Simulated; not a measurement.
CH$_{5}$ClSi and related structures: several calculations on one system

Part 1: Relaxation

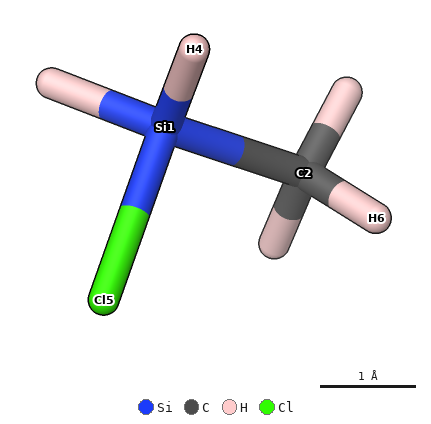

This is the input geometry for a relaxation of CH5ClSi. The picture is a stick view, seen from a free direction.



These are results of RKS PBE0-D4/def2-TZVP, not measurements.

The input:
```yaml
crystal:
  periodic: [false, false, false]
  atoms:
    - {symbol: Si, position_ang: [-1.085591, -0.214169, -0.101402]}
    - {symbol: C, position_ang: [0.186331, -1.438973, 0.496122]}
    - {symbol: H, position_ang: [-0.983161, 0.168487, -1.526316]}
    - {symbol: H, position_ang: [-1.351375, 0.924521, 0.804109]}
    - {symbol: Cl, position_ang: [-2.885987, -1.293473, -0.035401]}
    - {symbol: H, position_ang: [-0.076252, -1.770829, 1.503266]}
    - {symbol: H, position_ang: [1.192868, -1.022876, 0.510974]}
    - {symbol: H, position_ang: [0.174058, -2.317523, -0.153030]}
basis:
  gaussian: {orbitals: def2-TZVP}
hamiltonian: {xc: pbe0, dispersion: d4}
relax: {f_tol: 0.005, max_steps: 200}
```

Launched with:
```bash
dft run in.yaml --threads 4 --pin off --events-out ev --progress --plain --max-ram 9574MiB
```

**What does the optimiser find from here?**

The largest move after the best rigid fit is that of Cl5, 0.11 Å. Largest moves by element: Cl 0.11 Å, H 0.10 Å, Si 0.10 Å, C 0.02 Å. Near-neighbour distances that change, for instance: Si1–Cl5 2.100 → 2.062 Å, Si1–C2 1.864 → 1.857 Å, Si1–H3 1.479 → 1.483 Å. Bond angles that change, for instance: C2–Si1–Cl5 103.7° → 109.7°, H3–Si1–Cl5 102.9° → 107.2°, H3–Si1–H4 113.8° → 109.5°. After 6 geometry steps the energy has fallen by 0.077 eV. Largest force component: 0.95 eV/Å at the start, 0.0025 eV/Å at the end. Cost: 8.5 s on 4 threads of Arm Neoverse V2, on a shared host.

Step by step:

```tsv
step	E − E(0), eV	largest force component, eV/Å
0	0.0000	0.9491
1	-0.0506	0.4214
2	-0.0730	0.2371
3	-0.0742	0.2536
4	-0.0767	0.0778
5	-0.0773	0.0079
6	-0.0773	0.0025
```

The structure at the end:

```xyz
8

Si   -1.1589   -0.2863   -0.0900
C     0.1691   -1.4447    0.4952
H    -0.9191    0.1573   -1.4849
H    -1.2751    0.8999    0.7930
Cl   -2.9818   -1.2498   -0.0607
H    -0.0307   -1.7785    1.5154
H     1.1390   -0.9396    0.4809
H     0.2284   -2.3231   -0.1506
```

The end point in the same view:

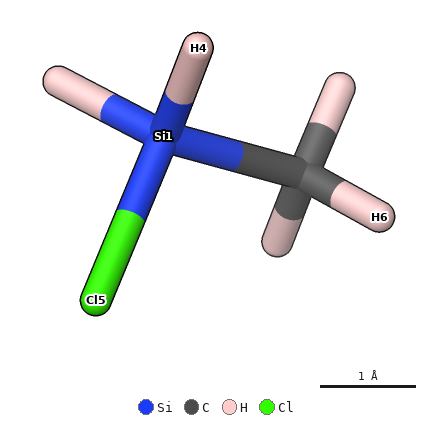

Part 2: Relaxation

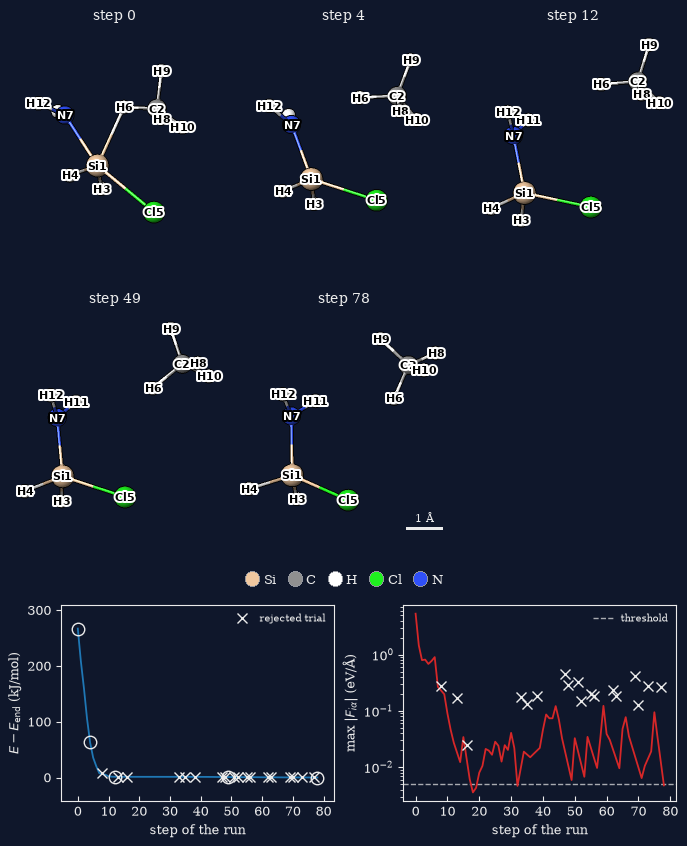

Frames of a relaxation of CH$_{8}$ClNSi (started from a transition state, displaced along its imaginary mode), marked on the history of the run. Style: ball-and-stick. Shown at a tilt.

Theory: RKS PBE0-D4/def2-TZVP.

The input:
```yaml
crystal:
  periodic: [false, false, false]
  atoms:
    - {symbol: Si, position_ang: [-0.847707, 0.407128, -0.402925]}
    - {symbol: C, position_ang: [0.594738, -1.150230, 0.640875]}
    - {symbol: H, position_ang: [-0.940970, 0.210283, -1.860619]}
    - {symbol: H, position_ang: [-1.613419, 1.212800, 0.565439]}
    - {symbol: Cl, position_ang: [-2.276275, -1.261713, -0.109626]}
    - {symbol: H, position_ang: [0.715207, -0.224779, 0.292843]}
    - {symbol: N, position_ang: [0.633904, 1.413343, -0.408512]}
    - {symbol: H, position_ang: [-0.063710, -1.267416, 1.508562]}
    - {symbol: H, position_ang: [1.635388, -1.204090, 0.952381]}
    - {symbol: H, position_ang: [0.383474, -1.929012, -0.100847]}
    - {symbol: H, position_ang: [1.096229, 1.587833, -1.280311]}
    - {symbol: H, position_ang: [0.683041, 2.205854, 0.202741]}
basis:
  gaussian: {orbitals: def2-TZVP}
hamiltonian: {xc: pbe0, dispersion: d4}
relax: {f_tol: 0.005, max_steps: 200}
```

Launched with:
```bash
dft run in.yaml --threads 4 --pin off --events-out ev --progress --plain --max-ram 9574MiB
```

Question: Describe the path.

Answer: The energy falls by 267.0 kJ/mol in 60 accepted moves (78 points after the start). The largest force component goes from 5.4 to 0.0047 eV/Å. The line search rejected the trial steps at points 8, 13, 16, 33, 35, 38, 47, 48 and more of the run, counted from 0. The forces were under the threshold at step 18 (counted from 0), but the run went on from there. H8 moves most after the best rigid fit: 1.90 Å. By element the largest moves are H 1.90 Å, Si 1.26 Å, Cl 1.01 Å, C 0.99 Å, N 0.52 Å. Some distances before and after: Si1–C2 2.365 → 4.598 Å, Si1–H6 1.824 → 3.766 Å, Si1–Cl5 2.216 → 2.074 Å, C2–H6 0.996 → 1.089 Å. Among the angles between lasting bonds that change: Cl5–Si1–N7 163.1° → 115.2°, H3–Si1–H4 133.6° → 113.3°, H6–C2–H9 91.7° → 109.8°. Cost: 2.8 min on 4 threads of Arm Neoverse V2, on a shared host. From step 0 to 4: H atoms move most (0.67 Å), energy −204.0 kJ/mol. From step 4 to 12: H atoms move most (0.80 Å), energy −61.7 kJ/mol. From step 12 to 49: H6 moves most (0.71 Å), energy −0.43 kJ/mol. From step 49 to 78: H9 moves most (0.63 Å), energy −0.85 kJ/mol.

| step | E − E(0), kJ/mol | largest force component, eV/Å | note |
| --- | --- | --- | --- |
| 0 | 0.00 | 5.3607 |  |
| 1 | -58.86 | 1.4676 |  |
| 2 | -107.02 | 0.8008 |  |
| 3 | -161.29 | 0.8175 |  |
| 4 | -203.97 | 0.6849 |  |
| 5 | -231.39 | 0.7721 |  |
| 6 | -246.54 | 0.9050 |  |
| 7 | -259.32 | 0.2681 |  |
| 8 | -258.61 | 0.2823 | rejected |
| 9 | -262.10 | 0.1983 |  |
| 10 | -264.92 | 0.0898 |  |
| 14 | -265.73 | 0.0123 |  |
| 17 | -265.75 | 0.0061 |  |
| 21 | -265.75 | 0.0105 |  |
| 24 | -265.76 | 0.0166 |  |
| 28 | -265.77 | 0.0246 |  |
| 31 | -265.79 | 0.0219 |  |
| 35 | -265.79 | 0.1310 | rejected |
| 39 | -265.85 | 0.0220 |  |
| 42 | -265.89 | 0.0739 |  |
| 46 | -266.12 | 0.0325 |  |
| 49 | -266.13 | 0.0059 |  |
| 53 | -266.24 | 0.0067 |  |
| 57 | -266.37 | 0.0097 |  |
| 60 | -266.55 | 0.0389 |  |
| 64 | -266.63 | 0.0096 |  |
| 67 | -266.76 | 0.0356 |  |
| 71 | -266.82 | 0.0064 |  |
| 74 | -266.89 | 0.0190 |  |
| 78 | -266.99 | 0.0047 |  |

Part 3: Reaction

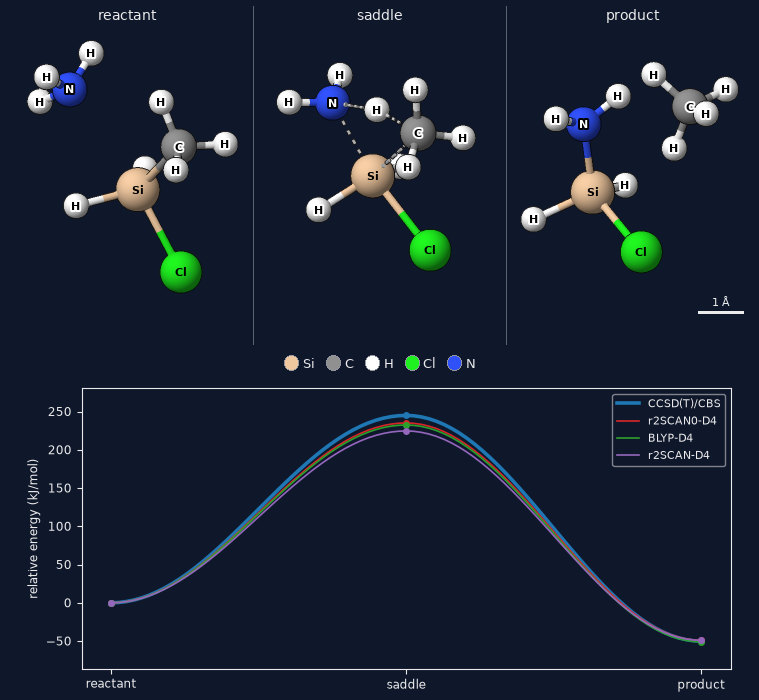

A reaction step of CH₈ClNSi, with its energy diagram. Style: ball-and-stick. Shown from a free direction. Dashed sticks mark bonds that form or break.

Stationary points at PBE0-D4/def2-TZVP, single-point energies with CCSD(T)/CBS, r2SCAN0-D4, BLYP-D4, r2SCAN-D4 (def2-TZVPP where no basis is named). The energies are electronic, without zero-point or thermal terms, and both ends are the minima reached downhill from the saddle, with any fragments still in contact. CCSD(T)/CBS stands for a frozen-core estimate: MP2 correlation extrapolated from def2-TZVPP and def2-QZVPP, CCSD(T) minus MP2 from the smaller set.

### What happens, and what does it cost?

Counted by bonded pieces, the reactant holds CH₅ClSi + NH₃ and the product holds CH₄ + SiH₄NCl. From the reactant over the saddle to the product, bonds form: N–Si (2.75 → 1.88 → 1.70 Å), C–H (3.46 → 1.29 → 1.09 Å). Bonds break: C–Si (1.86 → 2.21 → 4.60 Å), H–N (1.01 → 1.43 → 3.22 Å). The saddle has one imaginary mode, 1139i cm⁻¹. With CCSD(T)/CBS the barrier is 244.9 kJ/mol from the reactant and 295.0 kJ/mol from the product, and the product lies 50.1 kJ/mol below the reactant.

| level | barrier from the reactant (kJ/mol) | barrier from the product (kJ/mol) | the product less the reactant (kJ/mol) |
| --- | --- | --- | --- |
| CCSD(T)/CBS | 244.9 | 295.0 | −50.1 |
| r2SCAN0-D4 | 235.1 | 284.1 | −49.1 |
| BLYP-D4 | 232.4 | 283.4 | −51.0 |
| r2SCAN-D4 | 224.6 | 273.7 | −49.1 |

Against CCSD(T)/CBS, r2SCAN0-D4 comes closest on the barrier from the reactant (−9.8 kJ/mol) and r2SCAN-D4 misses most (−20.3 kJ/mol).

Limits of the set-up: the start holds two separate molecules, 2.7 Å apart at their closest, whose relative position is a soft coordinate.

Part 4: Reaction

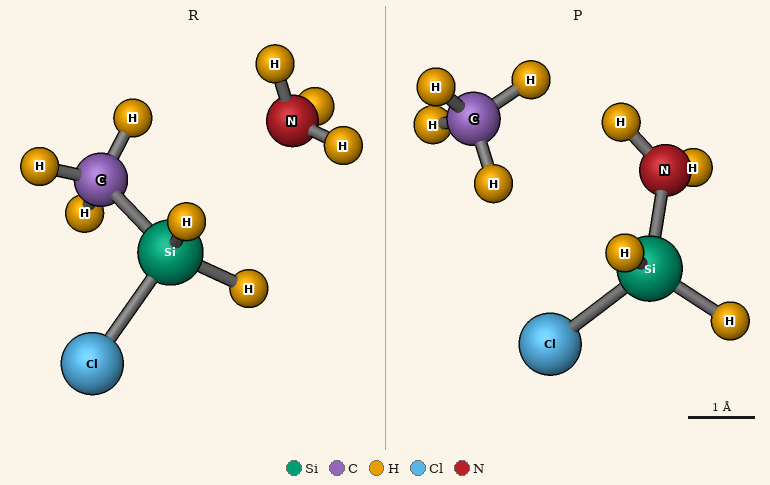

Reactant (R) and product (P) of one elementary step of CH8ClNSi. A ball-and-stick model, seen at a tilt.

Stationary points at PBE0-D4/def2-TZVP, single-point energies with wB97X-V, r2SCAN0-D4, r2SCAN-D4, RPA@PBE, BLYP-D4, B97M-V (def2-TZVPP where no basis is named). The energies are electronic, without zero-point or thermal terms, and both ends are the minima reached downhill from the saddle, with any fragments still in contact.

What is the transition state like, and how high is the barrier?

Answer. Counted by bonded pieces, R holds CH₅ClSi + NH₃ and P holds CH₄ + SiH₄NCl. From R over the saddle to P, bonds form: N–Si (2.75 → 1.88 → 1.70 Å), C–H (3.46 → 1.29 → 1.09 Å). Bonds break: C–Si (1.86 → 2.21 → 4.60 Å), H–N (1.01 → 1.43 → 3.22 Å). The saddle has one imaginary mode, 1139i cm⁻¹. With wB97X-V the barrier is 58.7 kcal/mol from R and 70.3 kcal/mol from P, and P lies 11.6 kcal/mol below R.

```tsv
level	barrier from R (kcal/mol)	barrier from P (kcal/mol)	P less R (kcal/mol)
wB97X-V	58.7	70.3	−11.6
r2SCAN0-D4	56.2	67.9	−11.7
r2SCAN-D4	53.7	65.4	−11.7
RPA@PBE	59.6	71.5	−11.9
BLYP-D4	55.5	67.7	−12.2
B97M-V	58.3	70.2	−11.9
```

The saddle point in the same view, with dashed sticks for the bonds that form or break:

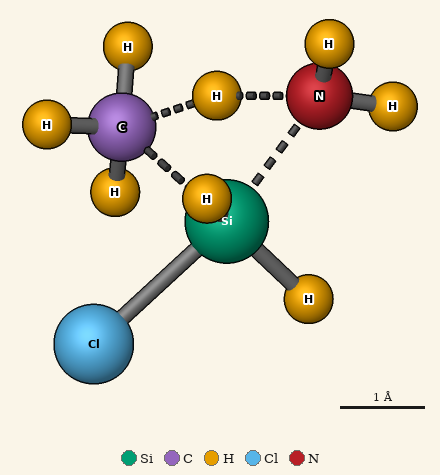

Limits of the set-up: the start holds two separate molecules, 2.7 Å apart at their closest, whose relative position is a soft coordinate.
